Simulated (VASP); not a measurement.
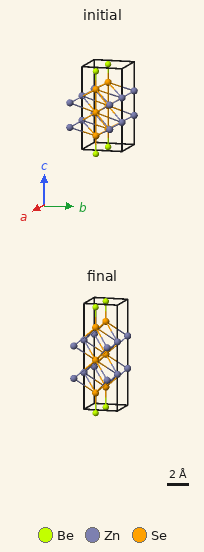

The structure of solid BeZn₂Se₃ (a generated structure, set up in P4/mmm) before (top) and after (bottom) a relaxation, at one scale.

A ball-and-stick model of the cell of the calculation, repeated 2 × 1 × 1 with one cell outlined, seen slightly off an axis.

The run lets cell and atoms move.

All numbers below come from VASP 6.6.1, Kohn-Sham DFT of a periodic cell, PBE, VASP PAW PBE potentials, recommended.

The input:
```
PREC     = Normal         # precision mode
ENCUT    = 520            # plane-wave cutoff, eV
EDIFF    = 1E-4           # SCF threshold, eV
ISMEAR   = 0              # smearing method
SIGMA    = 0.15           # smearing width, eV
LREAL    = F              # projectors in reciprocal space
LASPH    = T              # aspherical terms in the spheres
NELM     = 60             # most SCF steps
ALGO     = Fast           # electronic algorithm
ISIF     = 3              # what is computed and relaxed
LWAVE    = F              # write WAVECAR
LCHARG   = F              # write CHGCAR
GGA      = PE             # functional
IBRION   = 2              # ionic algorithm
NSW      = 24             # ionic steps
EDIFFG   = -0.08          # ionic threshold
```

Command:
```bash
cat potpaw_PBE.64/Be/POTCAR potpaw_PBE.64/Zn/POTCAR potpaw_PBE.64/Se/POTCAR > POTCAR
mpirun -np 1 vasp_std > vasp.out
```

Q: Describe what moved and what it gained.

A: The relaxation stopped without meeting its thresholds, so the last structure isn't shown to be converged. The largest moves relative to the cell, 0.31 Å, are those of Se atoms. Largest moves by element: Se 0.31 Å, Zn 0.05 Å. Be stays in place. Cell: a = b 4.151 → 3.472 Å (−16.4 %), c 8.357 → 10.694 Å (+28.0 %). Volume −10.5 %. Some distances before and after: Se–Se 2.344 → 3.313 Å, Se–Zn 3.186 → 2.953 Å, Be–Se 1.835 → 2.034 Å, Se–Zn 3.136 → 2.970 Å. Bonds break, among them: Se–Se (2.34 → 3.31 Å). The space group stays P4/mmm (No. 123). The energy falls by 369 meV per atom in 23 geometry steps. The largest force component goes from 0.76 to 0.098 eV/Å. The pressure goes from 7.85 to −0.54 GPa. At step 6 the optimiser overshot: the energy rose above the start, and later steps came back. The volume changes by over a tenth within one run on a fixed set of plane waves, so the end point should be relaxed again from the new cell.

Run time: the PBE cell relaxation behind this (6 atoms in its input) lasted 5.3 min of wall time on one MPI rank of Intel Xeon Platinum 8259CL (Skylake/Cascade Lake). The host was shared with other jobs.
